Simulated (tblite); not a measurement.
Run report: C$_{2}$H$_{10}$O$_{2}$Si$_{3}$, geometry relaxation (part 3 of 4)

The same run, continued: C$_{2}$H$_{10}$O$_{2}$Si$_{3}$; GFN2-xTB geometry optimisation, gas phase (tblite 0.8.0). It belongs to a series of runs on one base structure; here: H on Si replaced by COCH3.

Geometry of the input (Å):
```
C  -3.1515  -0.4716  0.2831
C  -1.6794  -0.3511  0.4397
O  -0.9730  -1.1749  1.0510
Si -0.8019  1.1468  -0.3258
O  0.5438  0.7660  -1.2159
Si 1.8117  -0.3028  -1.1726
Si 3.0327  -0.1318  0.7910
H  -3.5060  -1.3671  0.7957
H  -3.6527  0.3922  0.7336
H  -3.4213  -0.5461  -0.7716
H  -1.7488  1.8817  -1.1933
H  -0.3860  2.0927  0.7424
H  1.2795  -1.6741  -1.3542
H  2.7069  -0.0175  -2.3317
H  2.1589  -0.2826  1.9930
H  3.6679  1.2088  0.8972
H  4.1121  -1.1567  0.8470
```

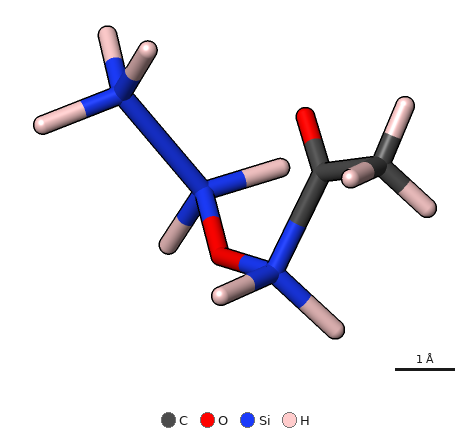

The geometry at step 92 of the log (stick view, seen at a tilt).

Trajectory as extended XYZ, continued
```
17
Properties=species:S:1:pos:R:3:forces:R:3 step=71 energy=-619.80971
C    -3.0094   -0.4756    0.4987    0.0090  -0.0090  -0.0180
C    -1.5372   -0.3389    0.2257   -0.0150   0.0100   0.0010
O    -0.7526   -1.2259    0.4871    0.0380   0.0070   0.0200
Si   -0.8704    1.2750   -0.5834    0.0120  -0.0160  -0.0220
O     0.5975    0.8756   -1.0879    0.0220   0.0310   0.0210
Si    1.7756   -0.2839   -1.0773   -0.0010  -0.0020  -0.0340
Si    2.9159   -0.2383    0.9212   -0.0030   0.0020   0.0090
H    -3.2262   -1.3888    1.0498   -0.0130   0.0130   0.0040
H    -3.3613    0.3940    1.0495    0.0010  -0.0220  -0.0250
H    -3.5239   -0.4996   -0.4613   -0.0210   0.0230   0.0410
H    -1.6699    1.6744   -1.7383    0.0120  -0.0650   0.0090
H    -0.7750    2.3169    0.4348    0.0300   0.0060   0.0260
H     1.1565   -1.5496   -1.4778    0.0040   0.0210   0.0060
H     2.5544    0.1858   -2.2340    0.0110   0.0120  -0.0100
H     2.1304   -0.4850    2.1344   -0.0270   0.0040  -0.0060
H     3.6153    1.0364    1.1697   -0.0360  -0.0320  -0.0140
H     3.9732   -1.2604    0.8977   -0.0230   0.0170  -0.0050
17
Properties=species:S:1:pos:R:3:forces:R:3 step=74 energy=-619.81216
C    -2.9870   -0.4786    0.5297   -0.0310   0.0190  -0.0080
C    -1.5279   -0.3342    0.2024    0.0160   0.0600   0.0490
O    -0.7276   -1.2133    0.4410    0.0500  -0.0450   0.0290
Si   -0.8825    1.2836   -0.6213    0.0010  -0.0300   0.0140
O     0.6012    0.8996   -1.0876    0.0510   0.0080  -0.0020
Si    1.7712   -0.2697   -1.0801    0.0270   0.0220   0.0160
Si    2.8922   -0.2550    0.9339   -0.0160  -0.0180  -0.0190
H    -3.1902   -1.3950    1.0806    0.0280   0.0050  -0.0060
H    -3.3203    0.3851    1.1000    0.0140   0.0080   0.0070
H    -3.5393   -0.4877   -0.4070   -0.0450   0.0000  -0.0310
H    -1.6728    1.6323   -1.7978   -0.0010  -0.0390   0.0040
H    -0.8106    2.3493    0.3764    0.0080  -0.0270  -0.0030
H     1.1560   -1.5289   -1.5055    0.0070   0.0310  -0.0060
H     2.5751    0.2166   -2.2147   -0.0120   0.0010   0.0020
H     2.1046   -0.5208    2.1414   -0.0420   0.0150  -0.0100
H     3.6035    1.0063    1.2090   -0.0440  -0.0020  -0.0150
H     3.9475   -1.2776    0.9083   -0.0120  -0.0080  -0.0200
17
Properties=species:S:1:pos:R:3:forces:R:3 step=77 energy=-619.81655
C    -2.9678   -0.4791    0.5655    0.0120   0.0100   0.0160
C    -1.5167   -0.3197    0.2039    0.0690  -0.0190   0.0180
O    -0.6972   -1.1829    0.4420   -0.0360  -0.0100   0.0330
Si   -0.8925    1.2812   -0.6685    0.0180   0.0250   0.0760
O     0.5996    0.9124   -1.1195    0.0230   0.0100   0.0010
Si    1.7788   -0.2448   -1.0925    0.0520   0.0170   0.0350
Si    2.8538   -0.2768    0.9449   -0.0590  -0.0450  -0.0080
H    -3.1514   -1.4071    1.1032    0.0440  -0.0120   0.0050
H    -3.2830    0.3676    1.1690    0.0120   0.0450   0.0270
H    -3.5585   -0.4677   -0.3461   -0.0140   0.0110  -0.0760
H    -1.6842    1.5729   -1.8570   -0.0270  -0.0180  -0.0170
H    -0.8179    2.3795    0.2959   -0.0270  -0.0530  -0.0300
H     1.1830   -1.4979   -1.5580   -0.0030   0.0100  -0.0170
H     2.6166    0.2737   -2.1872   -0.0150  -0.0080  -0.0110
H     2.0527   -0.5620    2.1389   -0.0530   0.0190  -0.0190
H     3.5755    0.9648    1.2577   -0.0200   0.0740  -0.0050
H     3.9022   -1.3022    0.9164    0.0240  -0.0570  -0.0270
17
Properties=species:S:1:pos:R:3:forces:R:3 step=80 energy=-619.82228
C    -2.9600   -0.4762    0.5879    0.0200   0.0150  -0.0200
C    -1.5025   -0.3062    0.2423   -0.0320   0.0010  -0.0360
O    -0.6794   -1.1577    0.5057   -0.0200  -0.0420   0.0450
Si   -0.8846    1.2722   -0.6747    0.0020  -0.0050  -0.0480
O     0.6044    0.9045   -1.1397    0.0050   0.0160   0.0180
Si    1.8072   -0.2263   -1.1198   -0.0080  -0.0170   0.0000
Si    2.8192   -0.3058    0.9419    0.0310   0.0150   0.0320
H    -3.1371   -1.4197    1.1019    0.0250   0.0250   0.0100
H    -3.2808    0.3545    1.2135    0.0390  -0.0020   0.0010
H    -3.5553   -0.4448   -0.3241    0.0830   0.0160   0.0020
H    -1.6900    1.5173   -1.8674   -0.0190  -0.0200   0.0110
H    -0.7993    2.4084    0.2355   -0.0290  -0.0050   0.0450
H     1.2271   -1.4754   -1.6159   -0.0060   0.0000  -0.0300
H     2.6499    0.3319   -2.1888   -0.0080  -0.0140  -0.0170
H     1.9700   -0.5866    2.1024   -0.0220   0.0110  -0.0140
H     3.5253    0.9464    1.2620   -0.0270   0.0260   0.0260
H     3.8789   -1.3246    0.9460   -0.0340  -0.0230  -0.0250
17
Properties=species:S:1:pos:R:3:forces:R:3 step=83 energy=-619.82616
C    -2.9451   -0.4731    0.5989    0.0110   0.0370  -0.0090
C    -1.4920   -0.3084    0.2359    0.0240  -0.0080   0.0530
O    -0.6725   -1.1632    0.5029   -0.0010   0.0140  -0.0110
Si   -0.8804    1.2728   -0.6857   -0.0120  -0.0530  -0.0220
O     0.6224    0.9269   -1.1217   -0.0010  -0.0070   0.0000
Si    1.8137   -0.2192   -1.1252   -0.0100   0.0140   0.0110
Si    2.8063   -0.3173    0.9495    0.0180   0.0670  -0.0530
H    -3.1160   -1.4166    1.1167    0.0060   0.0400  -0.0420
H    -3.2538    0.3556    1.2344    0.0390  -0.0040  -0.0280
H    -3.5459   -0.4322   -0.3091    0.0460  -0.0090   0.0370
H    -1.6898    1.4707   -1.8874    0.0160   0.0120   0.0390
H    -0.8172    2.4188    0.2179   -0.0450  -0.0420  -0.0050
H     1.2176   -1.4548   -1.6375    0.0040   0.0060  -0.0260
H     2.6544    0.3451   -2.1958   -0.0220  -0.0320   0.0200
H     1.9305   -0.5990    2.0891   -0.0020   0.0060   0.0020
H     3.4982    0.9463    1.2720   -0.0330  -0.0460   0.0350
H     3.8627   -1.3403    0.9537   -0.0370   0.0050  -0.0020
17
Properties=species:S:1:pos:R:3:forces:R:3 step=86 energy=-619.82946
C    -2.9255   -0.4657    0.6174    0.0470  -0.0060   0.0080
C    -1.4804   -0.3035    0.2303    0.0610  -0.0550   0.0380
O    -0.6597   -1.1573    0.4988    0.0400   0.0450  -0.0340
Si   -0.8877    1.2664   -0.7190    0.0190  -0.0030   0.0670
O     0.6254    0.9420   -1.1350   -0.0370  -0.0090  -0.0040
Si    1.8141   -0.2066   -1.1250   -0.0120  -0.0080  -0.0220
Si    2.7867   -0.3222    0.9570   -0.0650  -0.0260  -0.0150
H    -3.0824   -1.4129    1.1297   -0.0260  -0.0100  -0.0130
H    -3.2145    0.3534    1.2709   -0.0060   0.0550  -0.0210
H    -3.5407   -0.4192   -0.2779   -0.0100   0.0210   0.0050
H    -1.6996    1.4370   -1.9218    0.0200   0.0140   0.0250
H    -0.8430    2.4179    0.1827   -0.0530  -0.0570  -0.0480
H     1.2260   -1.4349   -1.6681    0.0110   0.0220   0.0050
H     2.6679    0.3643   -2.1805   -0.0010  -0.0200   0.0070
H     1.9042   -0.6129    2.0923    0.0120   0.0000  -0.0360
H     3.4754    0.9282    1.3150    0.0220   0.0100   0.0210
H     3.8268   -1.3620    0.9417   -0.0200   0.0260   0.0160
17
Properties=species:S:1:pos:R:3:forces:R:3 step=89 energy=-619.83392
C    -2.8515   -0.4512    0.6987    0.0130   0.0060  -0.0380
C    -1.4318   -0.2867    0.2238    0.0020  -0.0200  -0.0190
O    -0.5860   -1.1256    0.4579   -0.0060  -0.0010   0.0040
Si   -0.9075    1.2546   -0.8051   -0.0060   0.0660  -0.0100
O     0.6343    0.9876   -1.1550   -0.1000  -0.0020  -0.0260
Si    1.8240   -0.1621   -1.1458   -0.0110  -0.0170   0.0220
Si    2.7018   -0.3670    0.9721   -0.0450  -0.0310   0.0570
H    -2.9806   -1.4178    1.1823   -0.0380   0.0190   0.0220
H    -3.0945    0.3468    1.3998    0.0530  -0.0220  -0.0520
H    -3.5303   -0.3655   -0.1493    0.0600   0.0100   0.0400
H    -1.7114    1.3151   -2.0305    0.0790  -0.0140   0.0940
H    -0.9598    2.4641    0.0148   -0.0130  -0.0610  -0.0320
H     1.2691   -1.3633   -1.7802   -0.0040   0.0270   0.0360
H     2.7248    0.4478   -2.1372    0.0090   0.0120  -0.0020
H     1.7830   -0.6922    2.0699   -0.0030   0.0050  -0.0640
H     3.3879    0.8557    1.4292    0.0160  -0.0220  -0.0330
H     3.7215   -1.4282    0.9630   -0.0060   0.0470  -0.0010
17
Properties=species:S:1:pos:R:3:forces:R:3 step=92 energy=-619.83720
C    -2.8517   -0.4529    0.6861   -0.0060   0.0050   0.0010
C    -1.4288   -0.2988    0.2224    0.0040   0.0040  -0.0030
O    -0.5900   -1.1462    0.4481    0.0150  -0.0220   0.0120
Si   -0.8987    1.2562   -0.7810   -0.0300  -0.0250   0.0010
O     0.6413    0.9961   -1.1308    0.0020  -0.0170  -0.0370
Si    1.8183   -0.1677   -1.1415    0.0040   0.0070  -0.0100
Si    2.7111   -0.3609    0.9693   -0.0020   0.0220  -0.0150
H    -3.0004   -1.4112    1.1807   -0.0100   0.0220   0.0090
H    -3.0968    0.3584    1.3697    0.0470  -0.0110  -0.0110
H    -3.5182   -0.3689   -0.1696    0.0180  -0.0060  -0.0150
H    -1.6915    1.3149   -2.0060    0.0010   0.0090  -0.0110
H    -0.9645    2.4547    0.0430   -0.0070   0.0280   0.0350
H     1.2399   -1.3631   -1.7605   -0.0090  -0.0030   0.0180
H     2.7065    0.4260   -2.1560   -0.0010   0.0080   0.0220
H     1.7883   -0.6834    2.0575   -0.0460  -0.0030   0.0220
H     3.3926    0.8732    1.4039    0.0050  -0.0370  -0.0100
H     3.7355   -1.4144    0.9732    0.0160   0.0200  -0.0080
17
Properties=species:S:1:pos:R:3:forces:R:3 step=95 energy=-619.83916
C    -2.8300   -0.4486    0.6993    0.0120  -0.0090  -0.0010
C    -1.4116   -0.3035    0.2203   -0.0120  -0.0040  -0.0120
O    -0.5699   -1.1489    0.4429    0.0030  -0.0050   0.0040
Si   -0.9048    1.2491   -0.7971    0.0240   0.0310   0.0500
O     0.6391    1.0085   -1.1453   -0.0110   0.0030  -0.0160
Si    1.8162   -0.1544   -1.1440    0.0200  -0.0160  -0.0430
Si    2.6859   -0.3674    0.9739   -0.0300  -0.0050  -0.0150
H    -2.9845   -1.4042    1.1965   -0.0030  -0.0020   0.0020
H    -3.0511    0.3630    1.3899    0.0080   0.0100  -0.0170
H    -3.5046   -0.3555   -0.1496    0.0180   0.0030   0.0200
H    -1.6863    1.2836   -2.0272   -0.0400   0.0130  -0.0380
H    -0.9951    2.4551    0.0203    0.0030  -0.0290  -0.0070
H     1.2379   -1.3448   -1.7760    0.0120   0.0090   0.0250
H     2.7172    0.4434   -2.1472   -0.0200  -0.0040   0.0430
H     1.7529   -0.6949    2.0533   -0.0290  -0.0050   0.0050
H     3.3730    0.8522    1.4296    0.0210   0.0190   0.0000
H     3.7087   -1.4205    0.9692    0.0240  -0.0100   0.0010
17
Properties=species:S:1:pos:R:3:forces:R:3 step=98 energy=-619.84004
C    -2.8284   -0.4494    0.6980    0.0030   0.0020   0.0100
C    -1.4106   -0.3051    0.2198    0.0070   0.0020   0.0020
O    -0.5667   -1.1457    0.4514    0.0070  -0.0050  -0.0140
Si   -0.9077    1.2489   -0.7979   -0.0010  -0.0050  -0.0210
O     0.6313    1.0015   -1.1628    0.0080   0.0050  -0.0030
Si    1.8164   -0.1544   -1.1453   -0.0140  -0.0020   0.0070
Si    2.6804   -0.3664    0.9742    0.0050  -0.0080   0.0130
H    -2.9858   -1.4031    1.1975   -0.0010  -0.0060  -0.0040
H    -3.0453    0.3641    1.3875   -0.0020   0.0150  -0.0050
H    -3.5027   -0.3531   -0.1500    0.0020  -0.0050   0.0070
H    -1.6971    1.2932   -2.0258   -0.0150   0.0070   0.0050
H    -0.9964    2.4507    0.0237    0.0140  -0.0090   0.0080
H     1.2468   -1.3489   -1.7737    0.0010  -0.0120   0.0060
H     2.7246    0.4438   -2.1370    0.0010   0.0180   0.0000
H     1.7475   -0.6935    2.0553   -0.0050  -0.0020  -0.0150
H     3.3790    0.8470    1.4336   -0.0040   0.0100  -0.0080
H     3.7077   -1.4175    0.9601   -0.0060  -0.0040   0.0120
17
Properties=species:S:1:pos:R:3:forces:R:3 step=101 energy=-619.84037
C    -2.8281   -0.4495    0.6973    0.0040   0.0070   0.0010
C    -1.4097   -0.3061    0.2195    0.0090  -0.0080  -0.0020
O    -0.5664   -1.1483    0.4494   -0.0080   0.0160  -0.0180
Si   -0.9070    1.2499   -0.7974   -0.0030  -0.0180  -0.0090
O     0.6315    1.0011   -1.1650   -0.0170   0.0050   0.0020
Si    1.8149   -0.1565   -1.1437    0.0130   0.0040   0.0090
Si    2.6828   -0.3659    0.9756    0.0070   0.0140  -0.0190
H    -2.9884   -1.4031    1.1967    0.0100   0.0080   0.0060
H    -3.0466    0.3672    1.3828    0.0030  -0.0020   0.0010
H    -3.5013   -0.3549   -0.1515    0.0020  -0.0030  -0.0060
H    -1.7022    1.2995   -2.0220   -0.0010   0.0040   0.0130
H    -0.9948    2.4485    0.0295    0.0170  -0.0110   0.0040
H     1.2473   -1.3529   -1.7694   -0.0030  -0.0100   0.0010
H     2.7237    0.4431   -2.1349   -0.0050   0.0080   0.0040
H     1.7461   -0.6942    2.0520   -0.0050   0.0030   0.0050
H     3.3816    0.8515    1.4278   -0.0180  -0.0150  -0.0040
H     3.7097   -1.4171    0.9623   -0.0040  -0.0010   0.0130
17
Properties=species:S:1:pos:R:3:forces:R:3 step=103 energy=-619.84062
C    -2.8236   -0.4481    0.7002    0.0040  -0.0010  -0.0130
C    -1.4062   -0.3071    0.2187   -0.0050  -0.0060  -0.0140
O    -0.5624   -1.1490    0.4466   -0.0050   0.0090  -0.0130
Si   -0.9088    1.2473   -0.8019    0.0080   0.0030   0.0100
O     0.6304    1.0025   -1.1691   -0.0150  -0.0070  -0.0020
Si    1.8139   -0.1552   -1.1437    0.0130   0.0070  -0.0050
Si    2.6788   -0.3665    0.9762   -0.0060   0.0050  -0.0170
H    -2.9852   -1.4019    1.1985    0.0120   0.0160   0.0210
H    -3.0394    0.3709    1.3837    0.0010  -0.0140   0.0070
H    -3.4976   -0.3537   -0.1482   -0.0010   0.0010  -0.0070
H    -1.7060    1.2985   -2.0248   -0.0010   0.0000   0.0110
H    -0.9946    2.4435    0.0293    0.0110  -0.0090  -0.0030
H     1.2486   -1.3537   -1.7689    0.0030   0.0030   0.0000
H     2.7236    0.4493   -2.1317   -0.0090  -0.0040   0.0060
H     1.7398   -0.6953    2.0505   -0.0010   0.0040   0.0050
H     3.3774    0.8493    1.4300   -0.0110  -0.0030   0.0020
H     3.7043   -1.4187    0.9632    0.0000  -0.0040   0.0140
17
Properties=species:S:1:pos:R:3:forces:R:3 step=106 energy=-619.84093
C    -2.8164   -0.4470    0.7056   -0.0070   0.0010  -0.0070
C    -1.4029   -0.3072    0.2144   -0.0030   0.0040  -0.0080
O    -0.5567   -1.1476    0.4380    0.0010  -0.0120  -0.0060
Si   -0.9115    1.2456   -0.8094   -0.0020   0.0160   0.0090
O     0.6281    1.0041   -1.1740    0.0120  -0.0150  -0.0140
Si    1.8143   -0.1511   -1.1457   -0.0160  -0.0090  -0.0030
Si    2.6707   -0.3702    0.9754   -0.0070  -0.0130   0.0210
H    -2.9756   -1.3997    1.2067    0.0080   0.0080   0.0080
H    -3.0277    0.3714    1.3913    0.0060  -0.0080   0.0000
H    -3.4942   -0.3506   -0.1398   -0.0070  -0.0080   0.0060
H    -1.7103    1.2941   -2.0314    0.0010   0.0000   0.0110
H    -0.9964    2.4415    0.0214    0.0040   0.0030   0.0010
H     1.2526   -1.3518   -1.7715    0.0110   0.0160  -0.0050
H     2.7253    0.4601   -2.1266    0.0020  -0.0040  -0.0100
H     1.7297   -0.6988    2.0494    0.0040   0.0050  -0.0110
H     3.3681    0.8425    1.4364    0.0000   0.0140   0.0030
H     3.6960   -1.4233    0.9684   -0.0070   0.0010   0.0060
17
Properties=species:S:1:pos:R:3:forces:R:3 step=109 energy=-619.84121
C    -2.8112   -0.4463    0.7094    0.0010   0.0000   0.0080
C    -1.4003   -0.3061    0.2107    0.0020   0.0010   0.0050
O    -0.5526   -1.1463    0.4304   -0.0080  -0.0090  -0.0090
Si   -0.9123    1.2470   -0.8143    0.0010  -0.0030   0.0040
O     0.6263    1.0031   -1.1823   -0.0060  -0.0040  -0.0060
Si    1.8145   -0.1496   -1.1466    0.0050  -0.0020   0.0010
Si    2.6651   -0.3739    0.9769    0.0010   0.0070   0.0050
H    -2.9671   -1.3973    1.2144    0.0070  -0.0120  -0.0100
H    -3.0188    0.3699    1.3986    0.0060   0.0160  -0.0100
H    -3.4936   -0.3499   -0.1321   -0.0090  -0.0100   0.0120
H    -1.7169    1.2919   -2.0324    0.0050   0.0020   0.0030
H    -0.9971    2.4439    0.0140    0.0070   0.0100   0.0080
H     1.2607   -1.3498   -1.7777    0.0010   0.0010  -0.0120
H     2.7284    0.4678   -2.1209    0.0070  -0.0060  -0.0110
H     1.7182   -0.7044    2.0434   -0.0070   0.0070   0.0100
H     3.3607    0.8404    1.4393   -0.0070  -0.0030   0.0040
H     3.6889   -1.4283    0.9777   -0.0040   0.0030  -0.0020
```

Timing: a run of the GFN2-xTB geometry optimisation behind this (17 atoms in its input) took 0.94 s on one thread of Arm Neoverse V2, with a peak memory of 0.18 GiB. The host was shared with other jobs.
